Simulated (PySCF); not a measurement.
# NMR shielding calculation, with input and output: C₄H₃FN₂Se

C₄H₃FN₂Se, computed with GIAO HF/pcSseg-1 NMR shielding, non-relativistic, IEF-PCM water (PySCF 2.14.0).

The geometry comes from this level: GFN1-xTB. Figures and captions count atoms from 1; the log counts them from 0 in places.

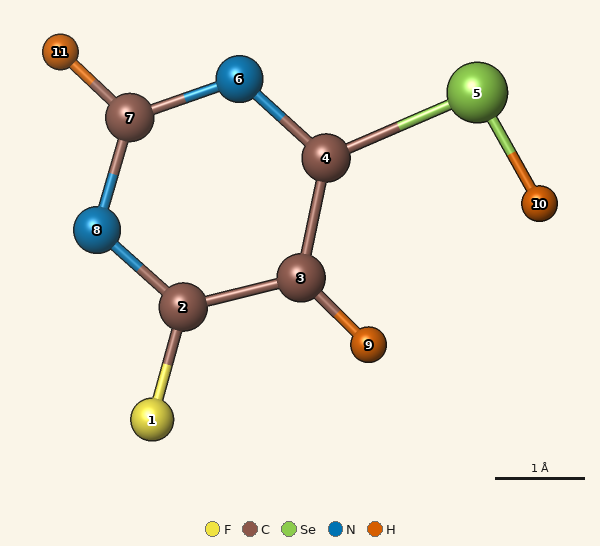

Figure 1. The structure (ball-and-stick view, seen at a tilt; atoms are numbered from 1 in the order of the input). Bond lengths as drawn: C–C 1.38 to 1.39 Å, C–F 1.33 Å, C–H 1.08 to 1.09 Å, C–N 1.32 to 1.33 Å, C–Se 1.87 Å and H–Se 1.45 Å.

### The input
```
{"job": {"xc": "HF", "basis": "pcSseg-1", "solvent": "water", "kind": "nmr", "pop": false}, "charge": 0, "multiplicity": 1}
F     -2.194651    -1.452333     0.638393
C     -1.298443    -0.537075     0.296381
C      0.032719    -0.891940     0.214893
C      0.905452     0.126502    -0.149356
Se     2.760248    -0.059994    -0.338364
N      0.448357     1.354295    -0.396669
C     -0.849717     1.576250    -0.286514
N     -1.762119     0.669886     0.055362
H      0.360771    -1.900045     0.423628
H      2.806476    -1.464887     0.007856
H     -1.203669     2.582011    -0.491574
```

The first line tells a small driver script what to run in PySCF; the rest is the geometry in Å.

Machine: 1 CPU thread, shared host.

Run as:
```bash
OMP_NUM_THREADS=1 python <driver script> task.json out
```

### Output
```
final grid: 107616 points
cycle   1  E = -2760.8969983117  dE =  1.323e+00  |g| = 8.365e-01  |ddm| = 3.475e+00
cycle   2  E = -2761.0286095050  dE = -1.316e-01  |g| = 4.072e-01  |ddm| = 7.911e-01
cycle   3  E = -2761.0587291699  dE = -3.012e-02  |g| = 8.620e-02  |ddm| = 3.252e-01
cycle   4  E = -2761.0611882174  dE = -2.459e-03  |g| = 2.940e-02  |ddm| = 1.316e-01
cycle   5  E = -2761.0614882616  dE = -3.000e-04  |g| = 6.971e-03  |ddm| = 4.910e-02
cycle   6  E = -2761.0615218688  dE = -3.361e-05  |g| = 2.603e-03  |ddm| = 1.706e-02
cycle   7  E = -2761.0615277575  dE = -5.889e-06  |g| = 1.030e-03  |ddm| = 7.448e-03
cycle   8  E = -2761.0615285709  dE = -8.134e-07  |g| = 3.822e-04  |ddm| = 2.760e-03
cycle   9  E = -2761.0615287189  dE = -1.480e-07  |g| = 1.552e-04  |ddm| = 1.105e-03
cycle  10  E = -2761.0615287487  dE = -2.988e-08  |g| = 7.862e-05  |ddm| = 4.347e-04
cycle  11  E = -2761.0615287544  dE = -5.620e-09  |g| = 2.529e-05  |ddm| = 1.903e-04
cycle  12  E = -2761.0615287552  dE = -8.049e-10  |g| = 8.438e-06  |ddm| = 8.039e-05
converged SCF energy = -2761.0615287552

GIAO shielding tensors (ppm)
atom      isotropic    diamagn.    paramagn.     s11        s22        s33       span
  0 F      291.616     473.957    -182.341    198.189    332.916    343.742    145.554
  1 C       12.329     247.478    -235.149   -106.086     47.033     96.039    202.126
  2 C       83.915     258.353    -174.438     -6.346     92.304    165.787    172.133
  3 C       -1.569     253.248    -254.817   -109.616    -37.019    141.928    251.544
  4 Se    1762.171    2994.518   -1232.347   1215.705   1639.912   2430.897   1215.191
  5 N      -39.525     333.503    -373.027   -248.326   -154.996    284.748    533.074
  6 C       21.972     248.715    -226.743    -74.903      7.428    133.390    208.293
  7 N       -2.934     335.166    -338.100   -187.437    -79.297    257.932    445.369
  8 H       24.577      31.473      -6.895     19.255     24.296     30.180     10.925
  9 H       26.846      28.376      -1.530     17.281     23.940     39.315     22.033
 10 H       22.791      28.051      -5.261     17.643     25.263     25.466      7.823
```

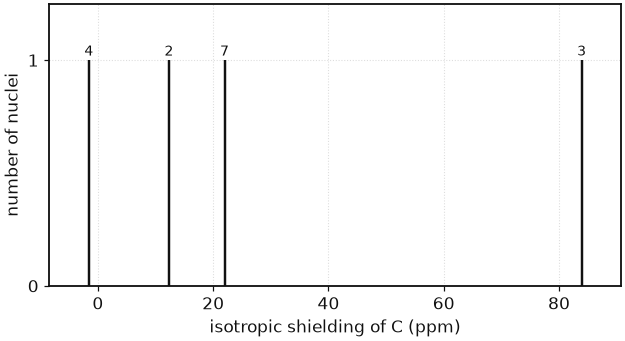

Figure 2. Isotropic shieldings of the carbon nuclei in this fixed geometry, labelled by atom number; shielding grows to the right, so chemical shift grows to the left. The least shielded is C4 (−1.6 ppm), the most shielded C3 (83.9 ppm).

### Summary

- outcome: converged
- total energy: −2761.061529 hartree
- HOMO: −9.43 eV
- LUMO: 2.38 eV
- dipole moment: 3.35 D
- isotropic shielding, F: 291.6 ppm
- isotropic shielding, C: −1.6 to 83.9 ppm
- isotropic shielding, Se: 1762.2 ppm
- isotropic shielding, N: −39.5 to −2.9 ppm
- isotropic shielding, H: 22.8 to 26.8 ppm
- wall time: 12 s
- peak memory: 0.94 GiB

Spin–orbit coupling is left out, which matters for the heavy atoms.

Hardware: one thread of Intel Xeon Platinum 8488C. The machine was shared with other jobs.
